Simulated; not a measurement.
Nudged elastic band of SiPH6ClO2 (part 2 of 2)

The same run, continued: SiPH6ClO2; RKS CAM-B3LYP-D4/def2-SVP. It belongs to a series of runs on one base structure; here: band between the two ends.

Geometry of the input (Å):
```
Si -0.5352  -0.7688  -0.0825
H  -1.1931  -1.9904  0.4091
O  1.0572  -0.6490  0.3515
H  1.7095  -1.1023  -0.1928
O  -1.3294  0.5190  0.5202
H  -0.8519  1.3655  0.5145
Cl -0.5795  -0.8318  -2.1539
P  1.3736  2.4827  0.6958
H  1.9231  3.7814  0.8864
H  2.3084  2.0889  -0.2978
H  2.0675  1.8807  1.7774
```

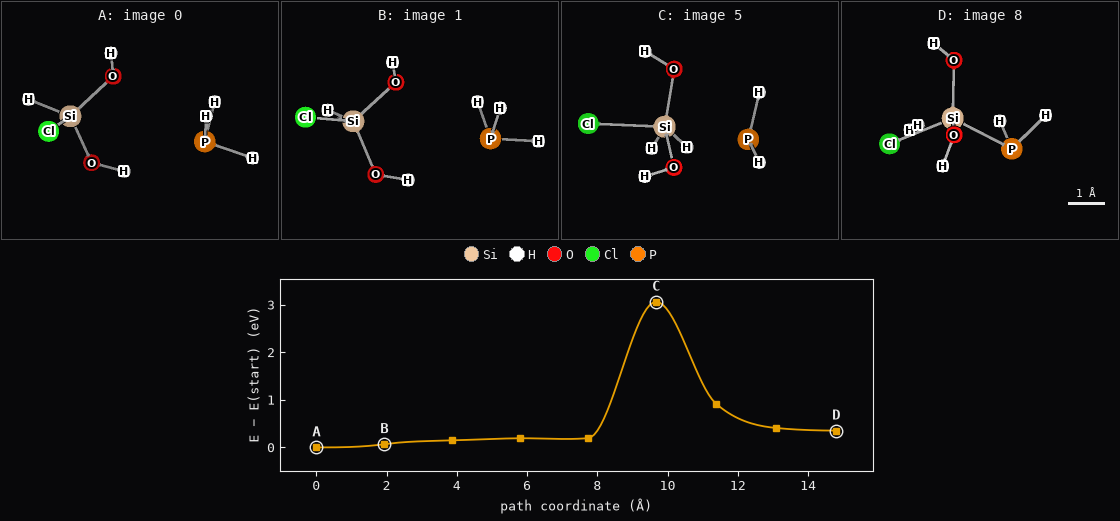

*Images of the last band (counted from 0; ball-and-stick, seen at a tilt) above the energy along the path; the line is a cubic interpolation that uses the forces.*

The highest image is number 5, 3.063 eV above the start and 2.709 eV above the end (the climbing image); the end lies 0.354 eV above the start. The path is 14.80 Å long. The band converged in 27 iterations.

```
Total energy: -33868.34565872 eV, -1244.6387461687 hartree
Atom 0 at     0.279224     0.228851     0.113834 Å, force    -0.005076     0.000572    -0.007378 eV/Å
Atom 1 at    -0.020803    -0.167184     1.708357 Å, force     0.002898     0.001765    -0.003196 eV/Å
Atom 2 at     1.697890    -0.349929    -0.488650 Å, force    -0.003230     0.001331     0.003364 eV/Å
Atom 3 at     1.594639    -1.231323    -0.875473 Å, force    -0.000559     0.000316     0.000675 eV/Å
Atom 4 at    -0.773120     1.320695    -0.527624 Å, force     0.005739    -0.002162     0.002038 eV/Å
Atom 5 at    -1.545391     0.891383    -0.923009 Å, force     0.000560    -0.001541    -0.000289 eV/Å
Atom 6 at    -0.907422    -1.537422    -0.287386 Å, force     0.001574     0.003447     0.002563 eV/Å
Atom 7 at     1.536198     2.120237     1.234544 Å, force     0.000810     0.001115     0.006854 eV/Å
Atom 8 at     2.659206     1.814394     0.430356 Å, force     0.000031    -0.003326    -0.002114 eV/Å
Atom 9 at     0.889540     3.022270     0.357438 Å, force    -0.004119     0.000602    -0.001712 eV/Å
Atom 10 at     0.540141     0.664028     1.685515 Å, force     0.001372    -0.002119    -0.000806 eV/Å
Dipole moment:    -0.075217    -0.118593    -0.099992 e Å
this run last wrote the band of iteration 27 to [file]
```

The last band as extended XYZ (Å, eV, eV/Å)
```
11
Properties=species:S:1:pos:R:3:forces:R:3 image=0 energy=-33871.40818
Si   -0.5352   -0.7688   -0.0825   -0.0120  -0.0009   0.0053
H    -1.1931   -1.9904    0.4091    0.0026   0.0101  -0.0021
O     1.0572   -0.6490    0.3515   -0.0114   0.0084   0.0145
H     1.7095   -1.1023   -0.1928    0.0100  -0.0081  -0.0114
O    -1.3294    0.5190    0.5202    0.0030  -0.0083  -0.0039
H    -0.8519    1.3655    0.5145    0.0045  -0.0059   0.0009
Cl   -0.5795   -0.8318   -2.1539    0.0029   0.0006  -0.0022
P     1.3736    2.4827    0.6958    0.0122  -0.0052   0.0072
H     1.9231    3.7814    0.8864    0.0011  -0.0048  -0.0038
H     2.3084    2.0889   -0.2978   -0.0084   0.0074   0.0130
H     2.0675    1.8807    1.7774   -0.0044   0.0068  -0.0174
11
Properties=species:S:1:pos:R:3:forces:R:3 image=1 energy=-33871.34057
Si   -0.5011   -0.7495   -0.0463   -0.0164   0.0029  -0.0020
H    -0.8952   -1.6158    1.0739   -0.0045  -0.0318  -0.0118
O     1.1279   -0.4654   -0.0636   -0.0121   0.0326   0.0005
H     1.6400   -0.8185   -0.7989   -0.0101  -0.0206   0.0030
O    -1.3157    0.6589    0.0686   -0.0638  -0.0236   0.0174
H    -0.8429    1.4945   -0.0476    0.0615   0.0285   0.0397
Cl   -0.9624   -1.7343   -1.8056    0.0173   0.0063  -0.0169
P     1.3868    2.5423    0.8664    0.0051  -0.0149  -0.0360
H     2.0687    3.6064    1.5206   -0.0446   0.0314  -0.0111
H     2.4079    2.3235   -0.0945    0.0456  -0.0179   0.0029
H     1.8360    1.5338    1.7550    0.0221   0.0072   0.0144
11
Properties=species:S:1:pos:R:3:forces:R:3 image=2 energy=-33871.26050
Si   -0.3066   -0.7247   -0.0237    0.0092   0.0172   0.0033
H    -0.7367   -1.2315    1.2875   -0.0042  -0.0068  -0.0005
O     1.3177   -0.9083   -0.1011   -0.0148  -0.0146   0.0165
H     1.7930   -0.5169   -0.8424    0.0059   0.0066   0.0006
O    -0.6437    0.8668   -0.2812   -0.0169  -0.0097  -0.0001
H    -1.5328    1.1418   -0.5291    0.0147  -0.0011   0.0014
Cl   -1.2751   -1.8229   -1.4829   -0.0041   0.0029  -0.0078
P     1.3574    2.7674    1.2793   -0.0095   0.0001   0.0042
H     2.6731    3.1819    1.6448   -0.0011   0.0117   0.0046
H     1.6880    2.6215   -0.0959    0.0007   0.0076  -0.0090
H     1.6157    1.4008    1.5726    0.0201  -0.0138  -0.0132
11
Properties=species:S:1:pos:R:3:forces:R:3 image=3 energy=-33871.21563
Si   -0.1128   -0.5933   -0.0615   -0.0314  -0.0238   0.0130
H    -0.1079   -0.8309    1.3885   -0.0012  -0.0019  -0.0004
O     1.4361   -0.7343   -0.5671    0.0127   0.0088   0.0002
H     1.6483   -0.5268   -1.4837   -0.0049   0.0052  -0.0055
O    -0.6885    0.8851   -0.4981    0.0313   0.0427  -0.0033
H    -1.6242    1.0053   -0.6874   -0.0184  -0.0385  -0.0029
Cl   -1.3380   -2.0106   -0.9440    0.0008   0.0075  -0.0008
P     1.5810    2.9545    1.4126   -0.0004   0.0045   0.0019
H     2.8450    2.3542    1.6801    0.0010  -0.0010   0.0055
H     1.4599    2.3563    0.1301    0.0074  -0.0052  -0.0079
H     0.8512    1.9163    2.0584    0.0031   0.0016   0.0002
11
Properties=species:S:1:pos:R:3:forces:R:3 image=4 energy=-33871.21329
Si   -0.0846   -0.3735    0.0478   -0.0077  -0.0075   0.0007
H    -0.1464   -0.4257    1.5102   -0.0009  -0.0095  -0.0072
O     1.4921   -0.5251   -0.3892   -0.0372  -0.0216   0.0183
H     1.7070   -0.8653   -1.2640    0.0123   0.0222  -0.0243
O    -0.8005    1.0118   -0.4789    0.0104  -0.0565  -0.0059
H    -1.3519    0.9688   -1.2671   -0.0038   0.0209  -0.0151
Cl   -1.1372   -1.9510   -0.7888   -0.0176  -0.0188  -0.0178
P     1.8349    2.6605    1.5577    0.0109   0.0194   0.0177
H     2.5240    1.7705    0.6872   -0.0049  -0.0033   0.0050
H     0.7926    2.9014    0.6195    0.0008  -0.0052   0.0056
H     1.1200    1.6036    2.1933    0.0376   0.0600   0.0229
11
Properties=species:S:1:pos:R:3:forces:R:3 image=5 energy=-33868.34554
Si    0.2792    0.2289    0.1138   -0.0051   0.0006  -0.0074
H    -0.0208   -0.1672    1.7084    0.0029   0.0018  -0.0032
O     1.6979   -0.3499   -0.4886   -0.0032   0.0013   0.0034
H     1.5946   -1.2313   -0.8755   -0.0006   0.0003   0.0007
O    -0.7731    1.3207   -0.5276    0.0057  -0.0022   0.0020
H    -1.5454    0.8914   -0.9230    0.0006  -0.0015  -0.0003
Cl   -0.9074   -1.5374   -0.2874    0.0016   0.0034   0.0026
P     1.5362    2.1202    1.2345    0.0008   0.0011   0.0069
H     2.6592    1.8144    0.4304    0.0000  -0.0033  -0.0021
H     0.8895    3.0223    0.3574   -0.0041   0.0006  -0.0017
H     0.5401    0.6640    1.6855    0.0014  -0.0021  -0.0008
11
Properties=species:S:1:pos:R:3:forces:R:3 image=6 energy=-33870.48897
Si    0.3957    0.4337   -0.2085    0.0527   0.0900  -0.1605
H     0.0116   -0.2425    2.5151   -0.0136  -0.0558   0.3195
O     1.6370   -0.3304   -0.9766   -0.0054   0.0441  -0.2043
H     1.5049   -1.2687   -1.1561   -0.0137   0.0023  -0.1384
O    -0.7412    1.3122   -1.0150    0.0331   0.0059  -0.2180
H    -1.5707    0.8527   -1.1918    0.0076  -0.0047  -0.1468
Cl   -0.7730   -1.2382    0.3467    0.0740   0.1234   0.2198
P     1.4501    2.0112    1.0258   -0.0512  -0.0614  -0.0298
H     2.6553    1.8213    0.2953   -0.0099  -0.0043  -0.0033
H     0.9521    3.0383    0.1790    0.0021   0.0031  -0.0321
H     0.4283    0.3863    2.6140   -0.0757  -0.1425   0.3940
11
Properties=species:S:1:pos:R:3:forces:R:3 image=7 energy=-33870.99941
Si    0.2839    0.4840   -0.4063   -0.0170  -0.0097  -0.0261
H     0.4167   -0.1682    3.0750    0.0150  -0.0014   0.0225
O     1.5008   -0.3342   -1.1505   -0.0002   0.0219  -0.0088
H     1.2973   -1.1620   -1.6009   -0.0060   0.0056  -0.0158
O    -0.8046    1.1495   -1.4513    0.0102  -0.0354   0.0120
H    -1.6759    0.7400   -1.4967   -0.0010   0.0189  -0.0317
Cl   -0.8105   -0.9076    0.6978   -0.0017   0.0091   0.0134
P     1.1588    2.1180    0.8411   -0.0284  -0.0039  -0.0199
H     2.4820    1.6094    0.7161   -0.0095  -0.0046   0.0219
H     1.2607    2.9547   -0.3069    0.0258   0.0087  -0.0123
H     0.8410    0.2924    3.5104    0.0127  -0.0093   0.0448
11
Properties=species:S:1:pos:R:3:forces:R:3 image=8 energy=-33871.05456
Si    0.1510    0.5122   -0.5145    0.0040  -0.0057  -0.0029
H     0.8853   -0.1879    3.2054    0.0010   0.0002   0.0004
O     1.4266   -0.3666   -1.0518    0.0041  -0.0023   0.0046
H     1.2410   -1.1237   -1.6203   -0.0004   0.0024   0.0001
O    -0.8574    0.7515   -1.7949   -0.0097   0.0035  -0.0022
H    -1.7823    0.9626   -1.6292    0.0009   0.0028  -0.0016
Cl   -0.9155   -0.5409    0.9292    0.0016  -0.0007   0.0008
P     0.8410    2.4107    0.4401    0.0016  -0.0005  -0.0001
H     1.7596    1.7354    1.2914   -0.0038   0.0006   0.0001
H     1.8037    2.6602   -0.5794    0.0004  -0.0009   0.0004
H     1.3971   -0.0375    3.7518    0.0004   0.0007   0.0002
```

Results in brief

```json
{"quantity": "outcome", "value": "converged"}
{"quantity": "highest image above the start", "value": "3.063 eV"}
{"quantity": "highest image above the end", "value": "2.709 eV"}
{"quantity": "wall time", "value": "2.4 min (CPU time 8.5 min)"}
{"quantity": "peak memory", "value": "0.37 GiB"}
```

Whether the highest image is a saddle point, and of what order, was not checked.

Hardware: 4 threads of AMD EPYC 9R45 (Zen 5). The host was shared, and the program was a development build.
